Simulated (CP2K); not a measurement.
**Two attempts at C2H4F2OSi (SMILES FC1CO[SiH]1F)**

Wanted: a single-point energy of C2H4F2OSi, GFN1-xTB.

Program for the calculation: CP2K 2026.2.

1 further run of the same task is left out (set aside as unsound or not needed).

### 1 The system as given

C2H4F2OSi has 10 atoms, charge 0, and is taken as a singlet. As SMILES, `FC1CO[SiH]1F`. The coordinates come from a GFN2-xTB relaxation.

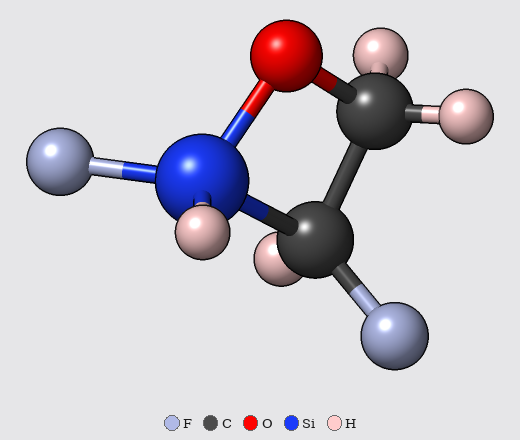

The structure, seen from a chosen angle (fluorine light blue, carbon dark grey, oxygen red, silicon blue, hydrogen pink).

### 2 First attempt

molecule.inp

```
&FORCE_EVAL
   METHOD Quickstep
   &DFT
      CHARGE 0
      MULTIPLICITY 1
      # Quickstep
      &QS
         METHOD XTB
         EPS_DEFAULT 1.0E-10
         &XTB
            GFN_TYPE TBLITE
            &TBLITE
               METHOD GFN1
            &END TBLITE
            CHECK_ATOMIC_CHARGES F
         &END XTB
      &END QS
      # cluster boundary conditions
      &POISSON
         PERIODIC NONE
         POISSON_SOLVER ANALYTIC
      &END POISSON
      &SCF
         SCF_GUESS ATOMIC
         EPS_SCF 1.0E-07
         MAX_SCF 150
         ADDED_MOS 8
         &DIAGONALIZATION
            ALGORITHM STANDARD
         &END DIAGONALIZATION
         &MIXING
            METHOD DIRECT_P_MIXING
            ALPHA 0.4
         &END MIXING
         &SMEAR ON
            METHOD FERMI_DIRAC
            ELECTRONIC_TEMPERATURE [K] 300
         &END SMEAR
      &PRINT
         &MOMENTS
            PERIODIC F
            REFERENCE COM
            MAX_MOMENT 1
         &END MOMENTS
         &MO ON
            ENERGIES T
            OCCUPATION_NUMBERS T
            NDIGITS 6
            &EACH
               QS_SCF 0
            &END EACH
            ADD_LAST NUMERIC
         &END MO
         &HIRSHFELD OFF
         &END HIRSHFELD
      &END PRINT
   &END DFT
   # structure
   &SUBSYS
      &CELL
         ABC [angstrom] 12.5 13.4 13.2
         PERIODIC NONE
      &END CELL
      &COORD
         SCALED T
         F    0.59703600   0.53886306   0.61951553
         C    0.50681840   0.52252201   0.56191174
         C    0.50481120   0.41899291   0.51275417
         O    0.49257360   0.44795410   0.40845038
         Si   0.50606960   0.56886604   0.42409432
         F    0.40141600   0.62850187   0.38855492
         H    0.43852240   0.53785187   0.61101023
         H    0.43800880   0.37149813   0.53463902
         H    0.58020880   0.37932799   0.52261174
         H    0.59858400   0.61631231   0.38048447
      &END COORD
   &END SUBSYS
&END FORCE_EVAL

&GLOBAL
   PROJECT_NAME molecule
   RUN_TYPE ENERGY
   PRINT_LEVEL MEDIUM
&END GLOBAL
```

Run with:

```console
$ OMP_NUM_THREADS=1 cp2k.psmp -i molecule.inp > molecule.out 2>&1
```

Log:

```text
Possible matches for unknown subsection

 MOMENTS

   subsection MOMENTS in section %__ROOT__%FORCE_EVAL%DFT%ENERGY_CORRECTION%PRINT score:  110
   subsection MOMENTS in section %__ROOT__%FORCE_EVAL%DFT%REAL_TIME_PROPAGATION%PRINT score:  110
   subsection MOMENTS in section %__ROOT__%FORCE_EVAL%DFT%PRINT score:  110
   subsection MOMENTS_FT in section %__ROOT__%FORCE_EVAL%DFT%REAL_TIME_PROPAGATION%PRINT score:  107
   enum SILENT in section %__ROOT__%GLOBAL%PRINT for keyword _SECTION_PARAMETERS_ score:  106

 *******************************************************************************
 *   ___                                                                       *
 *  /   \                                                                      *
 * [ABORT]                                                                     *
 *  \___/               unknown subsection MOMENTS of section PRINT            *
 *    |                                                                        *
 *  O/|                                                                        *
 * /| |                                                                        *
 * / \                                               input/input_parsing.F:192 *
 *******************************************************************************

 ===== Routine Calling Stack =====

            6 section_vals_parse
            5 section_vals_parse
            4 section_vals_parse
            3 section_vals_parse
            2 section_vals_parse
            1 read_input

Program received signal SIGABRT: Process abort signal.

Backtrace for this error:
#0  0x4531c6ddf957 in ???
#1  0x4531e7694cac in __pthread_kill_implementation
#2  0x4531e763bfb7 in raise
#3  0x4531e7625d37 in abort
#4  0x4531c74b2d83 in ???
#5  0x4531c74b4297 in ???
#6  0x4531c7623e77 in ???
#7  0x4531c76238f7 in ???
#8  0x4531c76238f7 in ???
#9  0x4531c76238f7 in ???
#10  0x4531c76238f7 in ???
#11  0x4531c6ef9807 in ???
#12  0x4531c7764e8b in ???
#13  0x4531c7769d0b in ???
#14  0x4531c6e80db3 in ???
#15  0x4531c6e7ef13 in ???
#16  0x4531e7626573 in __libc_start_call_main
#17  0x4531e7626657 in __libc_start_main_impl
#18  0x4531c6e7f06f in ???
#19  0xffffffffffffffff in ???
```

Run time: 0.5 s. Hardware: 1 thread of Arm Neoverse N1, shared host; peak memory 0.13 GiB.

### 3 Reading the log

The input was rejected.

The log says `\___/               unknown subsection MOMENTS of section PRINT`. The fault: a section of the input isn't closed.

### 4 Second attempt

job.inp

```
&GLOBAL
  PROJECT_NAME job
  RUN_TYPE ENERGY
  PRINT_LEVEL MEDIUM
&END GLOBAL

&FORCE_EVAL
  METHOD Quickstep
  &DFT
    CHARGE 0
    MULTIPLICITY 1
    ! Quickstep
    &QS
      METHOD XTB
      EPS_DEFAULT 1.0E-10
      &XTB
        GFN_TYPE TBLITE
        &TBLITE
          METHOD GFN1
        &END TBLITE
        CHECK_ATOMIC_CHARGES F
      &END XTB
    &END QS
    ! cluster boundary conditions
    &POISSON
      PERIODIC NONE
      POISSON_SOLVER ANALYTIC
    &END POISSON
    ! self-consistent field
    &SCF
      SCF_GUESS ATOMIC
      EPS_SCF 1.0E-07
      MAX_SCF 150
      ADDED_MOS 8
      &DIAGONALIZATION
        ALGORITHM STANDARD
      &END DIAGONALIZATION
      &MIXING
        METHOD DIRECT_P_MIXING
        ALPHA 0.4
      &END MIXING
      &SMEAR ON
        METHOD FERMI_DIRAC
        ELECTRONIC_TEMPERATURE [K] 300
      &END SMEAR
    &END SCF
    ! extra output
    &PRINT
      &MOMENTS
        PERIODIC F
        REFERENCE COM
        MAX_MOMENT 1
      &END MOMENTS
      &MO ON
        ENERGIES T
        OCCUPATION_NUMBERS T
        NDIGITS 6
        &EACH
          QS_SCF 0
        &END EACH
        ADD_LAST NUMERIC
      &END MO
      &HIRSHFELD OFF
      &END HIRSHFELD
    &END PRINT
  &END DFT
  ! structure
  &SUBSYS
    &CELL
      ABC [angstrom] 12.5 13.4 13.2
      PERIODIC NONE
    &END CELL
    &COORD
      SCALED T
      F    0.59703600   0.53886306   0.61951553
      C    0.50681840   0.52252201   0.56191174
      C    0.50481120   0.41899291   0.51275417
      O    0.49257360   0.44795410   0.40845038
      Si   0.50606960   0.56886604   0.42409432
      F    0.40141600   0.62850187   0.38855492
      H    0.43852240   0.53785187   0.61101023
      H    0.43800880   0.37149813   0.53463902
      H    0.58020880   0.37932799   0.52261174
      H    0.59858400   0.61631231   0.38048447
    &END COORD
  &END SUBSYS
&END FORCE_EVAL
```

Run with:

```console
$ OMP_NUM_THREADS=1 cp2k.psmp -i job.inp -o job.out
```

Log:

```text
CP2K| version string:                                       CP2K version 2026.2
[...]
 GLOBAL| Method name                                                        CP2K
[...]
 GLOBAL| Run type                                                         ENERGY
[...]
                             - Atoms:                                         10
[...]
                             - Spherical basis functions:                     37
[...]
 Number of electrons:                                                         36
[...]
  *** SCF run converged in    18 steps ***
[...]
  Fermi energy:                                                -0.22812270487591
[...]
 TB_DIPOLE| Moment [Debye]          0.00656566      -0.07045126       0.23046627
 TB_DIPOLE| Derivative [a.u.]       0.00000000       0.00000000       0.00000000
[...]
 ENERGY| Total FORCE_EVAL ( QS ) energy [hartree]            -23.336182500338921
[...]
```

Run time: 0.46 s. Hardware: 1 thread of Arm Neoverse N1, shared host; peak memory 0.14 GiB.

### 5 Outcome

At GFN1-xTB:

```
                                 quantity         value
                             total energy  -23.33618 Eh
dipole moment (from atomic charges alone)        0.24 D
                              HOMO energy     -11.70 eV
                              LUMO energy      -5.33 eV
                            HOMO–LUMO gap       6.37 eV
```

**Reading.** The dipole comes from point charges on the atoms alone, without atomic dipoles, so it is partial.
